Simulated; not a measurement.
# CH6AlBO (SMILES OC[BH][AlH2]): what the fields show

```yaml
atoms:
  - { symbol: O, position_ang: [-1.1154, -1.1616, -1.5885] }
  - { symbol: C, position_ang: [-0.3197, -0.1754, -1.0123] }
  - { symbol: B, position_ang: [-0.2764, -0.4281, 0.5400] }
  - { symbol: Al, position_ang: [0.9980, 0.7947, 1.7480] }
  - { symbol: H, position_ang: [-1.1696, -0.9173, -2.5886] }
  - { symbol: H, position_ang: [0.7067, -0.2452, -1.4396] }
  - { symbol: H, position_ang: [-0.6794, 0.8554, -1.1860] }
  - { symbol: H, position_ang: [-0.8157, -1.2966, 1.0395] }
  - { symbol: H, position_ang: [0.9984, 0.5397, 3.3676] }
  - { symbol: H, position_ang: [1.7562, 1.9834, 1.1228] }
```

The fields and orbitals are those of the mean-field reference, not of the correlated method.

Level of theory: MP2, Gaussian basis.

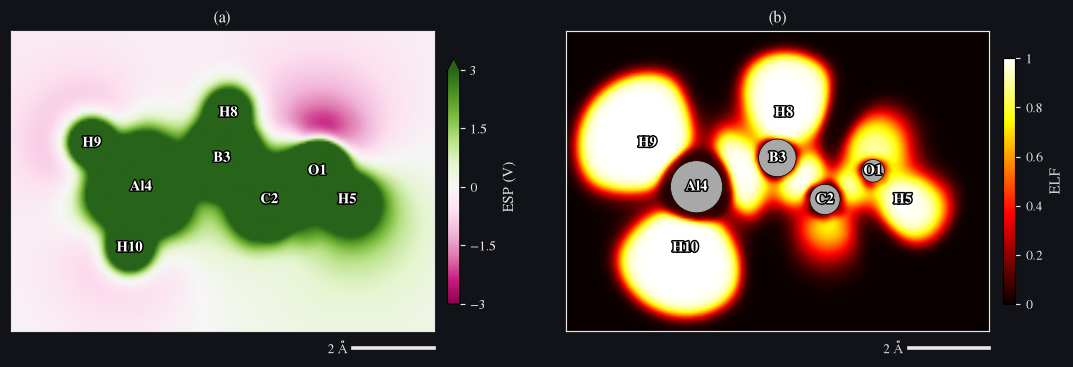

Figure 1. (a) electrostatic potential; (b) ELF on the plane of atoms C2, O1 and H5. Grey discs cover the atomic cores in the ELF map.

> What does the map show?

- The plane passes through O, C, B, Al and H nuclei.
- C–O (1.39 Å): the ELF peaks at about 0.90 between the atoms: a shared but strongly polarised pair.
- C–B (1.57 Å): the ELF peaks at about 1 between the atoms; a covalent bond.
- Al–B (2.14 Å): the ELF peaks at about 1 between the atoms, as expected for a covalent bond.
- O–H (1.03 Å): the ELF climbs to about 1 towards the hydrogen, as it does in any bond to H (a covalent bond by its length).
- B–H (1.14 Å): the ELF climbs to about 1 towards the hydrogen: an ordinary covalent bond to hydrogen.
- The ELF also peaks beside O1, away from the bonds: lone-pair regions.
- In this plane, outside the dense part of the molecule, the potential is most negative (−2.3 V) near O1.

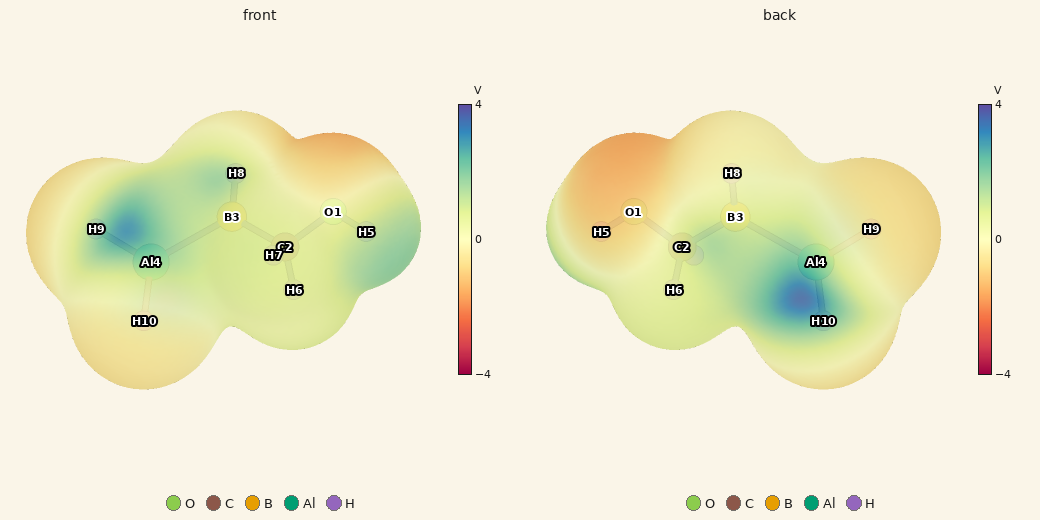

Figure 2. The electrostatic potential painted on the density surface at 0.001 e/bohr³, seen from the front and from behind; the colour scale runs from red (negative) to blue (positive).

> Describe the electrostatic potential map.

The most negative region (about −1.6 V) lies over O1, the most positive (about +3.2 V) over Al4. O1 is a likely acceptor of a hydrogen bond.

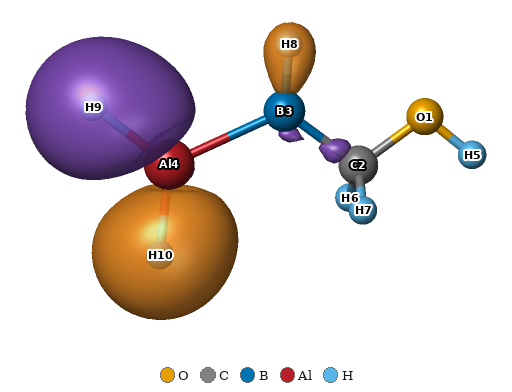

Figure 3. The HOMO−1 at ±0.1 Å⁻³ᐟ² (orange and purple are the two phases), seen across its widest extent.

> Describe this orbital and give its energy.

Its weight (Hirshfeld) is mainly on Al4 (about 35 %), H9 (about 35 %) and H10 (about 25 %). Its energy is −11.42 eV.

Timing: the run behind this (10 atoms in its input) needed 6.3 s on one thread of Arm Neoverse V1. The host was shared, so the time is rough. The program was a development build.
